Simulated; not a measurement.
# Co2Cl: one candidate structure

Aim: relax Co2Cl from this start, anti-beta-cristobalite type (Fd-3m, No. 227), and see where it ends.

Program: an electronic-structure code. Level of theory: DFT r2SCAN, scalar-relativistic, plane waves, PAW. These are calculated values, not measurements.

1 further run of the same task is left out (it didn't finish).

## (1) The starting structure

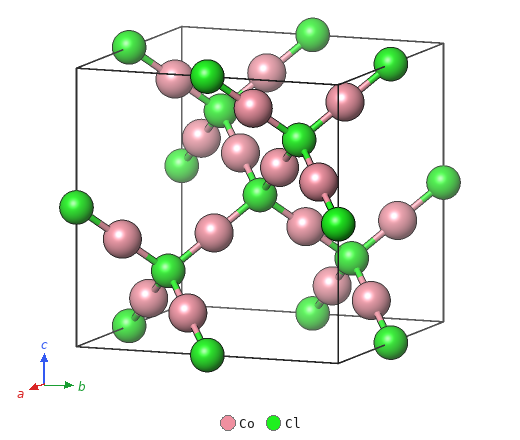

Start, viewed slightly off an axis; cobalt pink, chlorine green. The cell drawn here is the conventional one.

Structure file:

```
Co Cl
1.0
     0.00000    3.95616    3.95616
     3.95616    0.00000    3.95616
     3.95616    3.95616    0.00000
Co Cl
4 2
Direct
  0.62500 0.62500 0.62500
  0.12500 0.62500 0.62500
  0.62500 0.62500 0.12500
  0.62500 0.12500 0.62500
  0.50000 0.50000 0.50000
  0.75000 0.75000 0.75000
```

## (2) A first look at the start

input.yaml

```yaml
crystal:
  lattice:
    - [0.0, 3.9561643279, 3.9561643279]
    - [3.9561643279, 0.0, 3.9561643279]
    - [3.9561643279, 3.9561643279, 0.0]
  atoms:
    - { symbol: Co, position: [0.625, 0.625, 0.625], spin: 3.0 }
    - { symbol: Co, position: [0.125, 0.625, 0.625], spin: 3.0 }
    - { symbol: Co, position: [0.625, 0.625, 0.125], spin: 3.0 }
    - { symbol: Co, position: [0.625, 0.125, 0.625], spin: 3.0 }
    - { symbol: Cl, position: [0.5, 0.5, 0.5] }
    - { symbol: Cl, position: [0.75, 0.75, 0.75] }
basis:
  ecutwfc: 500
kpoints:
  mp_grid: { grid: [4, 4, 4] }
hamiltonian:
  xc: r2scan
scf:
  occupations: { method: gaussian, width: 0.1 }
  lower_state_search: "off"
output:
  forces: true
  stress: true
  eigenvalues: true
  populations: true
magnetization:
  spin_polarized: true
```

Launch:

```console
$ dft run input.yaml --threads 1 --pin off --max-ram 2560MiB --backend cpu --events-out ev --progress --plain --runs-dir out
```

Log, shortened:

```text
[...]
this state was not tested for a lower state beside it, because the mixer in use, unlike msr1, does not test its closes by its own steps (another_mixer; see scf.mixing.algorithm and scf.lower_state_search)
SCF converged after 20 iterations
Magnetization: 2.8949 μB (42.4474 up, 39.5526 down)
Absolute magnetization: 3.4435 μB (∫|ρ↑−ρ↓|, with the PAW one-centre terms)
Spin contamination: 0.2087 ħ² per cell (⟨S²⟩ above its minimum at these occupations)
[...]
  atom   4  Co     0.00000000     0.00000000    -0.00000000
  atom   5  Cl    -0.00000000     0.00000000     0.00000000
  atom   6  Cl    -0.00000000     0.00000000     0.00000000
[...]
--- Stress (GPa, compression-positive) ---
       66.346033       0.000000       0.000000
        0.000000      66.346033       0.000000
        0.000000       0.000000      66.346033
  P = ⅓ Tr σ = 66.3460 GPa (663.460 kbar)
--- Band table (eV; the first three rows and the last of 16) ---
[...]
--- Löwdin populations: 6 sites ---
  site symbol       q [e]    m [muB]
     0     Co     16.8499     0.7429
     1     Co     16.8499     0.7429
     2     Co     16.8499     0.7429
     3     Co     16.8499     0.7429
     4     Cl      6.5596     0.0756
     5     Cl      6.5596     0.0756
  spilling = 0.018062 (of n_electrons = 82.000000)
```

It took 50 s on 1 thread of Intel Xeon Platinum 8488C (Sapphire Rapids), shared host; peak memory 0.88 GiB.

Per atom:

```
atom  moment in the atom's sphere (μB)  Löwdin electrons
 Co1                              0.69             16.85
 Co2                              0.69             16.85
 Co3                              0.69             16.85
 Co4                              0.69             16.85
 Cl5                              0.02              6.56
 Cl6                              0.02              6.56
```

The Löwdin counts miss 1.48 of the 82 electrons, which the atomic orbitals do not span, so they are no charges.

Read-out: pressure 66.3 GPa, largest force 0.00 eV/Å, gap on this mesh none (metal). With stress or forces this large, a rough relaxation on a coarse mesh goes ahead of the careful one.

(Part 1 of 3 ends here.)
